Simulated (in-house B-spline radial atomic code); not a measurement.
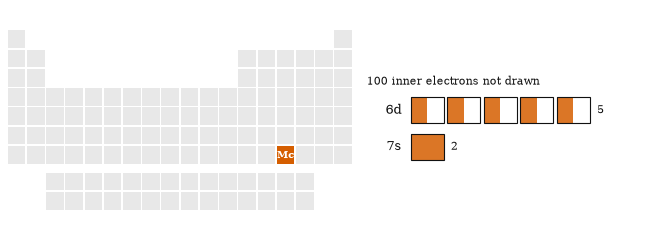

Figure 1. Left, the place of moscovium in the periodic table; right, the outer shells as the input fills them: a box for each of the 2l + 1 orbitals, shaded by the share of the shell that is filled, with the electron count at the right.

Mc⁸⁺: RPA and GW calculation

System: Mc⁸⁺, configuration [Rn] 5f14 6d5 7s2.
Method: RPA, second-order and SOSEX correlation energies and G0W0 (contour deformation) on a scalar-relativistic (spin-free one-electron X2C) mean field, all electrons, B-spline basis (in-house B-spline radial atomic code).

Input:
```
Z = 115
electrons = 107.0
configuration = [Rn] 5f14 6d5 7s2
hamiltonian = x2c
method = r2scan
lmax = 9
frozen_shells = 1
rms_radius = 6.103572572549927
spin_polarised = True
box_radius = 7.7
intervals = 65
```

Launched within a batch (the task file carries these settings):
```bash
python <driver script> task.json out
```

The program writes its results to a structured record and prints no log; tables and figures of this report are taken from that record.

What the run reported:

- outcome: refused by the program
- hardware: 1 thread of Arm Neoverse N1, 54 GiB of memory available, shared host

Diagnosis:

The program refused the input; the driver noted: an empty level lies below or at an occupied one.

The calculation behind this lasted 1 s of wall time on one thread of Arm Neoverse N1. The machine was shared with other jobs, which can slow a run.
